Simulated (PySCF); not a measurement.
Run report: C3H9NSi, geometry relaxation

System: C3H9NSi.
Method: PBE0-D3(BJ)/def2-SVP geometry optimisation, gas phase (PySCF 2.14.0).

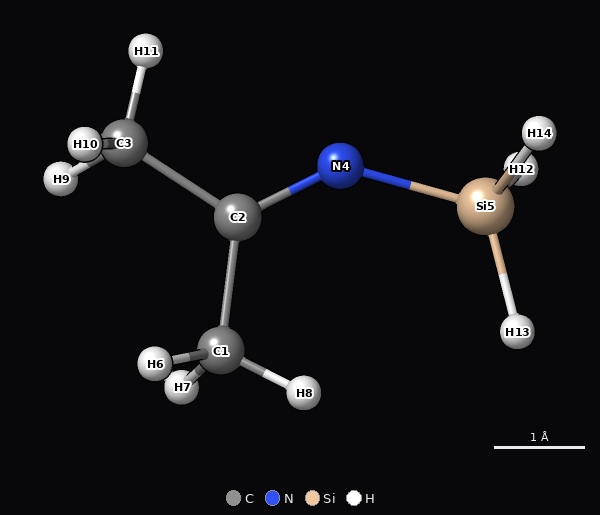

**Figure 1.** The input geometry (ball-and-stick view, seen at a tilt; atoms are numbered from 1 in the order of the input). Bond lengths as drawn: C–C 1.51 Å, C–H 1.06 to 1.10 Å, C–N 1.29 Å, H–Si 1.45 to 1.47 Å and N–Si 1.68 Å.

Input file:
```
{"job": {"xc": "PBE0", "basis": "def2-SVP", "d3": "d3bj", "grid": 1, "shake": 0.01, "kind": "geom"}, "charge": 0, "multiplicity": 1}
C     -0.967130    -1.122030     0.580130
C     -0.410160     0.269570     0.367930
C     -1.409550     1.400050     0.470150
N      0.828870     0.528930     0.111330
Si     2.258860    -0.329220    -0.123150
H     -1.651700    -1.099120     1.438360
H     -1.567430    -1.368260    -0.299790
H     -0.185600    -1.827850     0.703780
H     -2.246540     1.225010    -0.149530
H     -1.755750     1.469440     1.513010
H     -0.925120     2.337750     0.214590
H      2.645980     0.018110    -1.475830
H      2.245320    -1.778500     0.021780
H      3.132810     0.261030     0.899500
```

The first line tells a small driver script what to run in PySCF; the rest is the geometry in Å.

Machine: 1 CPU thread, shared host.

Launched with:
```bash
OMP_NUM_THREADS=1 python <driver script> task.json out
```

The program's output:
```
step   0  E = -463.42325474  max force = 0.061900
step   1  E = -463.43100852  max force = 0.006841
step   2  E = -463.43165666  max force = 0.002313
step   3  E = -463.43167766  max force = 0.003953
step   4  E = -463.43181622  max force = 0.001426
step   5  E = -463.43187646  max force = 0.001225
step   6  E = -463.43196689  max force = 0.001216
step   7  E = -463.43206528  max force = 0.000812
step   8  E = -463.43211345  max force = 0.000827
step   9  E = -463.43212016  max force = 0.000607
step  10  E = -463.43213038  max force = 0.000192
optimisation converged
```

Trajectory as extended XYZ (Å, eV, eV/Å), 11 frames, from step=0 to step=10:
```
14
Properties=species:S:1:pos:R:3:forces:R:3 step=0 energy=-12610.38907
C    -0.9671   -1.1220    0.5801   -0.7723   1.6359  -0.1471
C    -0.4102    0.2696    0.3679    1.5826   0.3502  -0.3133
C    -1.4096    1.4001    0.4702    1.5531  -0.2364   1.1303
N     0.8289    0.5289    0.1113   -3.1830   0.3654   0.4852
Si    2.2589   -0.3292   -0.1231    0.3468   0.2561   0.3547
H    -1.6517   -1.0991    1.4384   -0.0028  -0.2379   0.1108
H    -1.5674   -1.3683   -0.2998   -0.1887  -0.2445  -0.2187
H    -0.1856   -1.8278    0.7038    0.8930  -1.0470   0.2213
H    -2.2465    1.2250   -0.1495   -1.4032  -0.2583  -0.9632
H    -1.7557    1.4694    1.5130   -0.1471  -0.0124   0.0319
H    -0.9251    2.3378    0.2146    0.1476   0.3120  -0.1746
H     2.6460    0.0181   -1.4758    0.5207   0.0735  -0.7964
H     2.2453   -1.7785    0.0218    0.0291  -0.9512   0.0817
H     3.1328    0.2610    0.8995    0.6243  -0.0054   0.1974
14
Properties=species:S:1:pos:R:3:forces:R:3 step=1 energy=-12610.60007
C    -0.8429   -1.1342    0.7144    0.3518  -0.2047  -0.0263
C    -0.4143    0.2786    0.4063   -0.2877   0.1417  -0.1908
C    -1.4745    1.3183    0.6595   -0.2687   0.0344  -0.2295
N     0.6885    0.6478   -0.1002    0.3323  -0.0588   0.2240
Si    2.1887   -0.1765   -0.4049    0.0030  -0.2598  -0.0565
H    -1.4263   -1.1795    1.6422   -0.0506  -0.0035   0.1010
H    -1.5087   -1.4736   -0.0968   -0.0093  -0.0384   0.0087
H     0.0054   -1.8408    0.7841   -0.1920   0.2001  -0.0598
H    -2.3866    1.1162    0.0541    0.2706  -0.0017   0.1934
H    -1.7870    1.3175    1.7151   -0.0074  -0.0287   0.0428
H    -1.0838    2.3072    0.3934   -0.0093   0.0322  -0.0006
H     2.6454    0.1370   -1.7918   -0.0767   0.0149   0.0117
H     2.1605   -1.6811   -0.2569    0.0106   0.1063  -0.0384
H     3.2208    0.3308    0.5489   -0.0666   0.0661   0.0204
14
Properties=species:S:1:pos:R:3:forces:R:3 step=2 energy=-12610.61770
C    -0.8132   -1.1277    0.7294   -0.0672   0.0073   0.0160
C    -0.4183    0.2939    0.4142    0.0110   0.0826  -0.1189
C    -1.4872    1.3324    0.6415   -0.0478  -0.0735  -0.0342
N     0.7023    0.6558   -0.0602    0.0789   0.0184   0.1118
Si    2.1738   -0.2004   -0.4041    0.0397  -0.0434  -0.0151
H    -1.4044   -1.1829    1.6557    0.0021  -0.0067   0.0096
H    -1.4594   -1.5003   -0.0834   -0.0248  -0.0290   0.0209
H     0.0531   -1.7988    0.8103   -0.0257   0.0454  -0.0172
H    -2.3810    1.1085    0.0321    0.0402  -0.0147   0.0400
H    -1.8145    1.3330    1.6939    0.0051  -0.0030   0.0056
H    -1.1063    2.3251    0.3722    0.0085  -0.0166   0.0010
H     2.6257    0.1867   -1.7721   -0.0248  -0.0070  -0.0100
H     2.1131   -1.7042   -0.3452    0.0081   0.0209  -0.0136
H     3.2013    0.2467    0.5833   -0.0033   0.0193   0.0043
14
Properties=species:S:1:pos:R:3:forces:R:3 step=3 energy=-12610.61828
C    -0.8289   -1.1122    0.7378    0.0193  -0.0402  -0.0494
C    -0.4050    0.2994    0.4107   -0.0319  -0.0159  -0.0036
C    -1.4891    1.3194    0.6338    0.1456   0.1297  -0.0057
N     0.7284    0.6552   -0.0408   -0.2033  -0.0356   0.1281
Si    2.1926   -0.2052   -0.4065    0.0094   0.0589   0.0092
H    -1.4218   -1.1484    1.6656    0.0469   0.0153  -0.0267
H    -1.4806   -1.4913   -0.0682   -0.0056   0.0089   0.0134
H     0.0273   -1.7889    0.8271    0.0661  -0.0882   0.0075
H    -2.3726    1.0751    0.0249   -0.0617  -0.0180  -0.0431
H    -1.8195    1.3107    1.6859    0.0259   0.0137  -0.0165
H    -1.1246    2.3187    0.3669   -0.0226   0.0187   0.0013
H     2.6269    0.2145   -1.7700    0.0076  -0.0130  -0.0155
H     2.1316   -1.7067   -0.3871   -0.0093  -0.0279   0.0125
H     3.2204    0.2276    0.5873    0.0136  -0.0063  -0.0114
14
Properties=species:S:1:pos:R:3:forces:R:3 step=4 energy=-12610.62205
C    -0.8264   -1.1231    0.7324   -0.0219   0.0142  -0.0337
C    -0.4139    0.2946    0.4129    0.0026  -0.0074  -0.0285
C    -1.4853    1.3280    0.6343    0.0145   0.0079   0.0013
N     0.7174    0.6523   -0.0382    0.0050  -0.0199   0.0733
Si    2.1862   -0.2021   -0.4013   -0.0065   0.0376  -0.0064
H    -1.4129   -1.1676    1.6628    0.0185   0.0051   0.0050
H    -1.4808   -1.5016   -0.0715   -0.0091   0.0104   0.0108
H     0.0350   -1.7971    0.8138    0.0253  -0.0243  -0.0036
H    -2.3734    1.0926    0.0260   -0.0361  -0.0041  -0.0109
H    -1.8139    1.3258    1.6864    0.0054   0.0104   0.0016
H    -1.1101    2.3228    0.3653   -0.0024  -0.0040  -0.0035
H     2.6150    0.2064   -1.7704    0.0027  -0.0091  -0.0077
H     2.1308   -1.7046   -0.3694   -0.0009  -0.0152   0.0120
H     3.2175    0.2413    0.5844    0.0031  -0.0017  -0.0099
14
Properties=species:S:1:pos:R:3:forces:R:3 step=5 energy=-12610.62368
C    -0.8297   -1.1257    0.7209   -0.0125   0.0091  -0.0134
C    -0.4159    0.2936    0.4114   -0.0058  -0.0191  -0.0300
C    -1.4841    1.3298    0.6377   -0.0106  -0.0163  -0.0144
N     0.7171    0.6507   -0.0344    0.0501   0.0060   0.0630
Si    2.1883   -0.2010   -0.3942   -0.0196   0.0204  -0.0186
H    -1.4034   -1.1755    1.6587    0.0084  -0.0024   0.0113
H    -1.4963   -1.4947   -0.0770   -0.0109   0.0124   0.0075
H     0.0309   -1.8038    0.7860    0.0025  -0.0041  -0.0079
H    -2.3770    1.0975    0.0339   -0.0146   0.0002   0.0014
H    -1.8074    1.3285    1.6915    0.0064   0.0063   0.0039
H    -1.1073    2.3235    0.3680    0.0012  -0.0014  -0.0051
H     2.6029    0.1824   -1.7752    0.0010  -0.0049  -0.0028
H     2.1410   -1.7035   -0.3333    0.0040  -0.0062   0.0120
H     3.2258    0.2659    0.5734    0.0004  -0.0001  -0.0068
14
Properties=species:S:1:pos:R:3:forces:R:3 step=6 energy=-12610.62615
C    -0.8386   -1.1293    0.7040    0.0118   0.0009   0.0090
C    -0.4170    0.2908    0.4107   -0.0160  -0.0201  -0.0408
C    -1.4813    1.3304    0.6414   -0.0313  -0.0237  -0.0229
N     0.7205    0.6475   -0.0233    0.0625   0.0210   0.0523
Si    2.1941   -0.1986   -0.3833   -0.0246  -0.0077  -0.0209
H    -1.3907   -1.1874    1.6544    0.0023  -0.0061   0.0100
H    -1.5280   -1.4775   -0.0834   -0.0124   0.0106   0.0026
H     0.0166   -1.8174    0.7400   -0.0159   0.0127  -0.0118
H    -2.3810    1.1018    0.0450    0.0114   0.0018   0.0131
H    -1.7960    1.3316    1.6979    0.0042   0.0039   0.0056
H    -1.1025    2.3228    0.3695    0.0026  -0.0009  -0.0050
H     2.5832    0.1476   -1.7819   -0.0028  -0.0001   0.0022
H     2.1640   -1.6999   -0.2771    0.0049   0.0048   0.0081
H     3.2418    0.3054    0.5533    0.0034   0.0029  -0.0014
14
Properties=species:S:1:pos:R:3:forces:R:3 step=7 energy=-12610.62882
C    -0.8500   -1.1320    0.6816    0.0175  -0.0046   0.0142
C    -0.4171    0.2884    0.4100   -0.0175  -0.0239  -0.0269
C    -1.4784    1.3305    0.6445   -0.0274  -0.0149  -0.0174
N     0.7283    0.6444   -0.0027    0.0418   0.0377   0.0314
Si    2.2020   -0.1972   -0.3666   -0.0126  -0.0226  -0.0148
H    -1.3698   -1.2039    1.6495   -0.0001  -0.0053   0.0062
H    -1.5725   -1.4501   -0.0885   -0.0097   0.0053   0.0014
H    -0.0042   -1.8325    0.6735   -0.0168   0.0117  -0.0097
H    -2.3847    1.1029    0.0583    0.0154   0.0022   0.0105
H    -1.7819    1.3356    1.7045    0.0029   0.0015   0.0024
H    -1.0989    2.3215    0.3684    0.0016   0.0007  -0.0034
H     2.5534    0.1026   -1.7861   -0.0007   0.0027   0.0030
H     2.1939   -1.6941   -0.2049    0.0021   0.0077   0.0039
H     3.2649    0.3516    0.5261    0.0035   0.0019  -0.0009
14
Properties=species:S:1:pos:R:3:forces:R:3 step=8 energy=-12610.63013
C    -0.8605   -1.1341    0.6574    0.0097  -0.0020   0.0047
C    -0.4164    0.2870    0.4103   -0.0047  -0.0245  -0.0047
C    -1.4763    1.3304    0.6458   -0.0099  -0.0037  -0.0033
N     0.7386    0.6437    0.0259   -0.0017   0.0425  -0.0010
Si    2.2100   -0.1963   -0.3469    0.0050  -0.0266  -0.0012
H    -1.3395   -1.2248    1.6451    0.0013  -0.0015   0.0030
H    -1.6221   -1.4180   -0.0877   -0.0028  -0.0003   0.0020
H    -0.0272   -1.8462    0.5949   -0.0085   0.0040  -0.0026
H    -2.3884    1.1013    0.0702    0.0090   0.0018   0.0019
H    -1.7686    1.3411    1.7091   -0.0007   0.0000   0.0006
H    -1.0977    2.3201    0.3639    0.0007   0.0009  -0.0003
H     2.5192    0.0560   -1.7857    0.0018   0.0038   0.0026
H     2.2228   -1.6862   -0.1303   -0.0021   0.0052  -0.0011
H     3.2911    0.3937    0.4957    0.0029   0.0003  -0.0008
14
Properties=species:S:1:pos:R:3:forces:R:3 step=9 energy=-12610.63032
C    -0.8580   -1.1334    0.6586    0.0042  -0.0005   0.0010
C    -0.4159    0.2881    0.4101   -0.0028  -0.0195   0.0027
C    -1.4775    1.3299    0.6448   -0.0037  -0.0006  -0.0023
N     0.7390    0.6467    0.0265   -0.0043   0.0312  -0.0045
Si    2.2088   -0.1965   -0.3472    0.0071  -0.0185   0.0008
H    -1.3346   -1.2242    1.6475    0.0022   0.0002   0.0023
H    -1.6213   -1.4182   -0.0845   -0.0029   0.0000   0.0023
H    -0.0246   -1.8449    0.5943   -0.0044   0.0013  -0.0022
H    -2.3885    1.0993    0.0684    0.0041   0.0010   0.0001
H    -1.7708    1.3405    1.7079   -0.0007  -0.0007  -0.0003
H    -1.1001    2.3200    0.3628    0.0004   0.0006   0.0004
H     2.5208    0.0600   -1.7846    0.0009   0.0027   0.0012
H     2.2164   -1.6869   -0.1353   -0.0008   0.0026  -0.0014
H     3.2913    0.3874    0.4981    0.0006   0.0004  -0.0001
14
Properties=species:S:1:pos:R:3:forces:R:3 step=10 energy=-12610.63059
C    -0.8534   -1.1323    0.6606   -0.0031   0.0016  -0.0047
C    -0.4148    0.2897    0.4092    0.0014   0.0025   0.0099
C    -1.4799    1.3283    0.6428    0.0051   0.0038  -0.0016
N     0.7393    0.6532    0.0263   -0.0077  -0.0068  -0.0073
Si    2.2068   -0.1964   -0.3478    0.0073   0.0032   0.0029
H    -1.3194   -1.2232    1.6546    0.0036   0.0010   0.0010
H    -1.6248   -1.4172   -0.0740   -0.0014   0.0014   0.0036
H    -0.0212   -1.8440    0.5877    0.0032  -0.0024  -0.0015
H    -2.3887    1.0952    0.0645   -0.0039  -0.0001  -0.0023
H    -1.7749    1.3382    1.7054   -0.0015  -0.0016  -0.0008
H    -1.1048    2.3196    0.3613    0.0000  -0.0007   0.0017
H     2.5253    0.0678   -1.7822   -0.0008  -0.0004  -0.0008
H     2.2049   -1.6876   -0.1444    0.0003  -0.0014  -0.0021
H     3.2906    0.3766    0.5034   -0.0024  -0.0001   0.0019
```

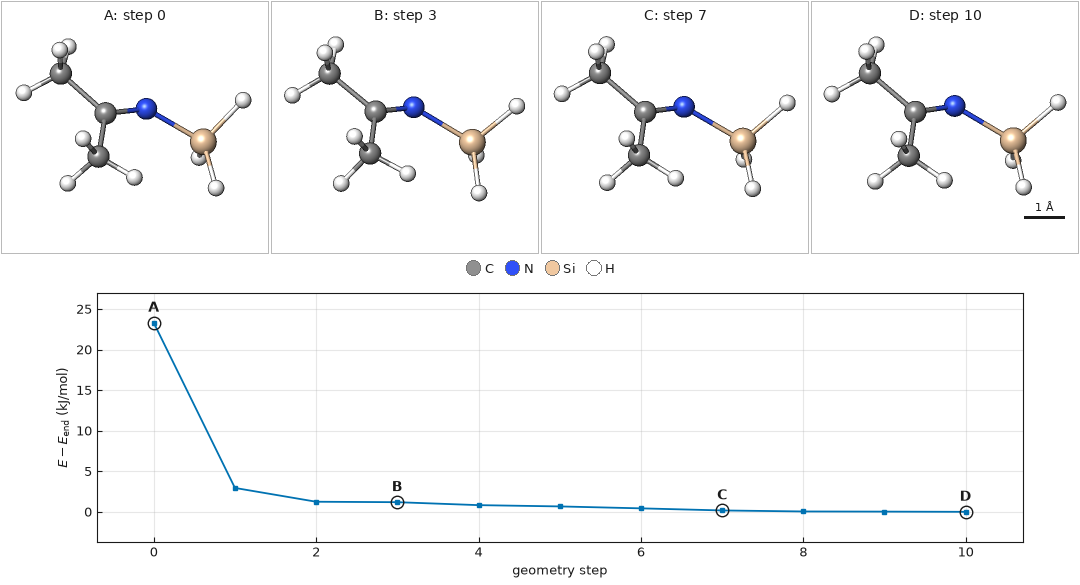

**Figure 2.** Frames of the relaxation (ball-and-stick view, seen at a tilt) above the curves, on which the letters mark them (steps are counted from 0).

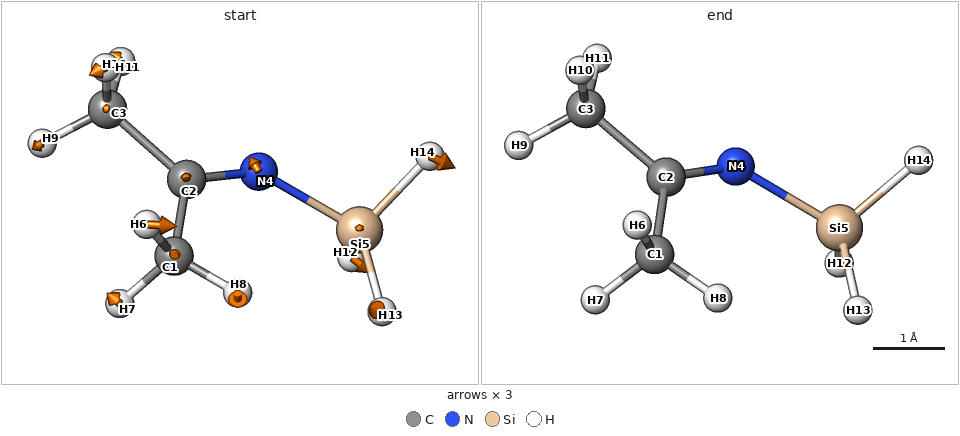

**Figure 3.** Before (left) and after (right) the relaxation, at one scale (ball-and-stick view, seen at a tilt). The orange arrows give the displacements, magnified 3 times. Over 10 geometry steps the energy falls by 23.3 kJ/mol. The largest force component goes from 3.2 to 0.0099 eV/Å. The largest move after the best rigid fit is that of H6, 0.15 Å. By element the largest moves are H 0.15 Å, N 0.09 Å, C 0.05 Å, Si 0.03 Å. Among the contacts that change: N4–Si5 1.684 → 1.736 Å, Si5–H13 1.457 → 1.505 Å, Si5–H12 1.449 → 1.493 Å, C1–H8 1.060 → 1.097 Å. Among the angles that change: N4–Si5–H14 101.7° → 107.6°, H12–Si5–H14 113.2° → 109.0°, N4–Si5–H12 103.6° → 107.5°. (Atoms are counted from 1 in the order of the input.)

Key numbers:

| quantity | value |
| --- | --- |
| outcome | converged |
| total energy | −463.432130 hartree |
| dipole moment | 2.35 D |
| point group | C1 |
| wall time | 53 s |
| peak memory | 0.52 GiB |

Hardware: one thread of Arm Neoverse V2. The machine was shared with other jobs.
